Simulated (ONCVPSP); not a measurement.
**Pseudopotential generation for Ca**

System: calcium (Ca, Z = 20), core [Ar], reference valence 4s1 (an ion of charge +1), valence charge 2.
Method: ONCV potential, PBE, scalar-relativistic, made with ONCVPSP 4.0.1.

**Input file**
```
# ATOM AND REFERENCE CONFIGURATION
# atsym  z   nc   nv     iexc    psfile
  Ca 20.00    5    1        4      upf
#
#   n    l    f
    1    0    2.00
    2    0    2.00
    2    1    6.00
    3    0    2.00
    3    1    6.00
    4    0    1.00
#
# PSEUDOPOTENTIAL AND OPTIMIZATION
# lmax
    2
#
#   l,   rc,      ep,       ncon, nbas, qcut
    0    3.35    0.00    4    9    2.00
    1    2.95    0.22    4    8    2.40
    2    2.95    0.16    4    8    3.80
#
# LOCAL POTENTIAL
# lloc, lpopt,  rc(5),   dvloc0
    2    5    2.95    0.00
#
# VANDERBILT-KLEINMAN-BYLANDER PROJECTORs
# l, nproj, debl
    0    1    2.70
    1    3    3.60
    2    0    2.50
#
# MODEL CORE CHARGE
# icmod, fcfact, rcfact
    4    0.30    0.00
#
# LOG DERIVATIVE ANALYSIS
# epsh1, epsh2, depsh
   -2.00    5.00    0.02
#
# OUTPUT GRID
# rlmax, drl
    6.00    0.01
#
# TEST CONFIGURATIONS
# ncnf
    4
# nvcnf
#   n    l    f
    1
    4    0    2.00
#
    1
    4    0    1.50
#
    2
    4    0    1.00
    4    1    1.00
#
    2
    4    0    1.00
    3    2    1.00
#
```

Hardware: 1 CPU thread, shared host.

Launched with:
```bash
oncvpsp.x < Ca.dat > Ca.out
```

**The program's output (extracts)**
```
ONCVPSP  (Optimized Norm-Conservinng Vanderbilt PSeudopotential)
scalar-relativistic version 4.0.1

#   n    l    f        energy (Ha)
    1    0    2.00    -1.4539686E+02
    2    0    2.00    -1.5485315E+01
    2    1    6.00    -1.2558989E+01
    3    0    2.00    -1.9842118E+00
    3    1    6.00    -1.2818804E+00
    4    0    1.00    -3.2947790E-01

Reference configufation results
  iterations    26
  all-electron total energy (Ha)   -6.80093280D+02

Begin loop to  construct optimized pseudo wave functions
and semi-local pseudopoentials for all angular momenta

Calculating optimized projector #   1

 for l=   0

    Fraction of norm inside rc  0.462289
    Optimizing pswf for qcut=   1.99 a_B^-1,  ecut=   1.99 Ha
    Residual kinetic energy error=  6.22D-04 Ha

    Energy error per electron        Cutoff
         Ha          eV             Ha
         0.01000     0.27211        1.05
         0.00100     0.02721        1.82
         0.00010     0.00272        7.73
         0.00001     0.00027       20.01

WARNING wellstate: moderately localized bound state found for n= 4 l=  1
WARNING scattering state with energy  0.05000000
WARNING will be used for the first projector

   Wellstate for l =  1  n =  5
     eigenvalue =   0.0500
     asymptotic potential =   0.5500
     half-point radius = 10.3173

   Wellstate for l =  1  n =  8
     eigenvalue =   3.6500
     asymptotic potential =   4.1500
     half-point radius =  5.3664

   Wellstate for l =  1  n =  9
     eigenvalue =   7.2500
     asymptotic potential =   7.7500
     half-point radius =  4.5944

Calculating optimized projector #   1

 for l=   1

    Fraction of norm inside rc  0.141133
    Optimizing pswf for qcut=   2.40 a_B^-1,  ecut=   2.89 Ha
    Residual kinetic energy error=  1.26D-04 Ha

    Energy error per electron        Cutoff
         Ha          eV             Ha
         0.01000     0.27211        0.86
         0.00100     0.02721        2.09
         0.00010     0.00272        2.98
         0.00001     0.00027        9.43

Calculating optimized projector #   2

 for l=   1

    Fraction of norm inside rc  0.143916
    Optimizing pswf for qcut=   2.40 a_B^-1,  ecut=   2.89 Ha
    Residual kinetic energy error=  5.44D-01 Ha

    Energy error per electron        Cutoff
         Ha          eV             Ha
         0.01000     0.27211        8.80
         0.00100     0.02721       25.08
         0.00010     0.00272       30.47
         0.00001     0.00027       35.40

Calculating optimized projector #   3

 for l=   1

    Fraction of norm inside rc  0.133387
    Optimizing pswf for qcut=   2.40 a_B^-1,  ecut=   2.89 Ha
    Residual kinetic energy error=  1.40D+00 Ha

    Energy error per electron        Cutoff
         Ha          eV             Ha
         0.01000     0.27211       14.00
         0.00100     0.02721       20.38
         0.00010     0.00272       32.09
         0.00001     0.00027       36.24

WARNING wellstate: localized bound state found for n= 3 l= 2
WARNING this state with energy -0.30640623
WARNING will be used for the first projector

Calculating optimized projector #   1

 for l=   2

    Fraction of norm inside rc  0.835001
    Optimizing pswf for qcut=   3.80 a_B^-1,  ecut=   7.23 Ha
    Residual kinetic energy error=  2.52D-03 Ha

    Energy error per electron        Cutoff
         Ha          eV             Ha
         0.01000     0.27211        6.28
         0.00100     0.02721       11.72
         0.00010     0.00272       26.23
         0.00001     0.00027       34.45

Construct Vanderbilt / Kleinmman-Bylander projectors

B matrix Hermiticity error, ll=   1
   1   2    2.9343E-05
   1   3   -8.6276E-05
   2   3    1.0096E-04

  Orthonormal projector coefficients -1.1166E+01  5.2290E+00  2.7666E+00

Model core correction analysis
  based on d2Exc/dn_idn_j

d2excae - all-electron derivatives

   -4.494797D-02

d2excps - pseudofunction derivatives with no core correction

   -5.850523D-02

rms 2nd derivative error    1.355726E-02

rmatch, rhocmatch    2.6451    0.0444

Coarse scan for minimum error
  matrix elements: rms 2nd-derivative errors (mHa)
  column index : amplitude prefactor to rhocmatch
  row index : scale prefactor to rmatch

         1.500  2.000  2.500  3.000  3.500  4.000  4.500  5.000  5.500  6.000

  1.0   11.375 11.098 10.990 10.989 11.052 11.149 11.264 11.384 11.503 11.616
  1.1   10.498 10.041  9.786  9.666  9.629  9.638  9.670  9.707  9.739  9.757
  1.2    9.476  8.804  8.350  8.034  7.796  7.596  7.409  7.219  7.018  6.800
  1.3    8.243  7.275  6.524  5.902  5.351  4.837  4.339  3.845  3.351  2.855
  1.4    6.764  5.416  4.292  3.305  2.404  1.559  0.752  0.023  0.773  1.500
  1.5    5.071  3.305  1.794  0.454  0.764  1.890  2.942  3.930  4.862  5.744
  1.6    3.243  1.068  0.793  2.432  3.903  5.238  6.463  7.593  8.640  9.615
  1.7    1.359  1.181  3.337  5.211  6.868  8.350  9.689 10.908 12.022 13.048
  1.8    0.514  3.368  5.759  7.810  9.599 11.179 12.589 13.857 15.006 16.053
  1.9    2.335  5.446  8.018 10.194 12.068 13.705 15.151 16.440 17.597 18.644

Nelder-Mead iteration
 converged in  16 steps
amplitude prefactor, scale prefactor
    5.1529    1.3936

Optimized Teter model core charge

d2excps - pseudofunction derivatives with core correction

   -4.495023D-02

rms 2nd derivative error    2.263438E-06

Pseudoatom total energy   -0.432808

Diagnostic tests using Vanderbilt-Kleinman-Bylander pseudopotentials
  1 or more projectors used as specified by nproj input data

   l    rcore       rmatch      e in        delta e   norm test  slope test

   0   3.3601135   3.4621338  -0.3294779  -0.0000003   1.0000000   1.0000073

   1   2.9634415   3.0534180   0.0500000   0.0000016   1.0001885   1.0001885
   1   2.9634415   3.0534180   3.6500000   0.0000211   1.0001839   1.0001839
   1   2.9634415   3.0534180   7.2500000   0.0001640   0.9999616   0.9999616

   2   2.9634415   3.0534180  -0.3064062  -0.0000001   0.9999995   1.0000026

 Testing for bound ghosts
   n   l    E NL Schr. Eq   E Basis Diag.   E Cutoff

       0                       -0.347798     23.11  WARNING - GHOST(-)
   1   0       -0.329478       -0.329146     23.11

       1                       -1.130586     44.85  WARNING - GHOST(-)
   2   1       -0.212525       -0.206486     44.85

 Testing for highly-localized positive-energy ghosts
       l    <radius>/rc     E Basis Diag.   E Cutoff

Test configuration 0

   n   l     f        eae           eps        diff
   1   0  2.0000 -145.39686498
   2   0  2.0000  -15.48531520
   2   1  6.0000  -12.55898915
   3   0  2.0000   -1.98421177
   3   1  6.0000   -1.28188040
   4   0  1.0000   -0.32947790   -0.32947819   -2.88D-07

    Total energies and differences
      AE_ref= -6.80093280D+02  AE_tst= -6.80093280D+02  dif=  0.00D+00
      PS_ref= -4.32807879D-01  PS_tst= -4.32807879D-01  dif= -4.44D-16
      PSP excitation error=  4.44D-16

Test configuration 1

psatom: WARNING lschvkbb convergence error n,l,iter=   1   0  14
ea(ii),et,emin,emax -2.880093E-01 -2.958386E-01 -2.958386E-01 -2.958386E-01
run_config: WARNING for fully non-local PS atom, stg. 1
 WARNING no output for configuration 2

Test configuration 2

psatom: WARNING lschvkbb convergence error n,l,iter=   1   0  35
ea(ii),et,emin,emax -2.657587E-01 -2.637047E-01 -2.637047E-01 -2.637047E-01
run_config: WARNING for fully non-local PS atom, stg. 1
 WARNING no output for configuration 3

Test configuration 3

psatom: WARNING lschvkbb convergence error n,l,iter=   1   0  25
ea(ii),et,emin,emax -2.542924E-01 -2.622821E-01 -2.622821E-01 -2.622821E-01
run_config: WARNING for fully non-local PS atom, stg. 2
 WARNING no output for configuration 4

Test configuration 4

psatom: WARNING lschvkbb convergence error n,l,iter=   1   0   7
ea(ii),et,emin,emax -3.129205E-01 -3.317911E-01 -3.317911E-01 -3.317911E-01
run_config: WARNING for fully non-local PS atom, stg. 2
 WARNING no output for configuration 5
```

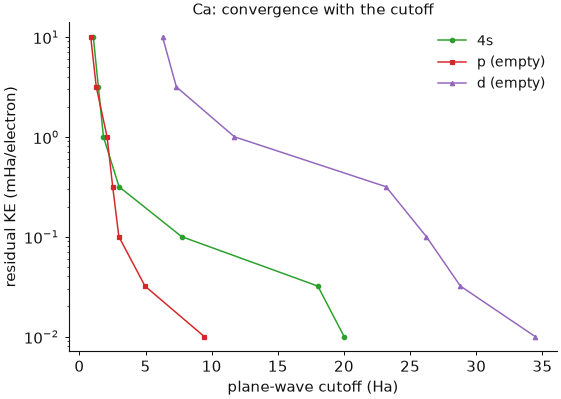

Figure 1. Residual kinetic energy of the pseudo-waves (the first of each channel, and further valence shells) beyond the plane-wave cutoff, as the generator prints it.

- Hardest wave at 1 mHa per electron: d (empty), with rc = 2.95 bohr and qcut = 3.8 1/bohr. The optimisation minimises, but can't always remove, the kinetic energy above qcut²/2 = 7.2 Ha, and a larger rc would as a rule soften the wave at some cost in transferability.
- Cutoffs for the occupied states: 1.8 Ha for 1 mHa and 7.7 Ha for 0.1 mHa per electron. The first is set by 4s.
- Cutoffs for 1 mHa per electron: d (empty): 12 Ha; p (empty): 2.1 Ha; 4s: 1.8 Ha. The potential isn't sound: its ghost test gives GHOST(-) flagged for s at -9.5 eV, p at -30.8 eV; no localised positive-energy state flagged.

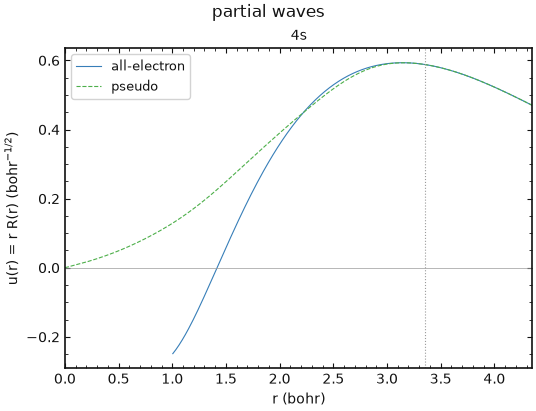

Figure 2. Pseudo-waves (dashed) against the all-electron radial functions (solid). Dotted lines mark the matching radii. The innermost oscillations of some all-electron curves aren't drawn. Pseudo-waves: 4s has no node.

**Results in brief**

- outcome: generated, with a ghost state
- cutoffs needed: 1.8 Ha and 7.7 Ha (the cutoffs at which the residual kinetic energy of the hardest occupied pseudo-wave falls to 1 and 0.1 mHa per electron); the channels without a valence shell are harder: d needs 12 Ha for 1 mHa
- ghost test: GHOST(-) flagged for s at -9.5 eV, p at -30.8 eV; no localised positive-energy state flagged
- configuration tests: 4 of 4 tests not solved
- rms error of d²Exc/dni dnj: 13.56 mHa without and 0.00 mHa with the model core
- range over which the phases arctan(r R′/R) at the test radius agree within 0.05 rad (a looser test near the poles than one of phase shifts): d: between about -0.4 and -0.2 Ha; s: not judged, the stored energies step over a narrow level; p: not judged, the stored energies step over a narrow level; f: not judged, local potential alone
- wall time: 3.3 s

**Notes**

The potential has a bound ghost state, so it can't be used as it stands.
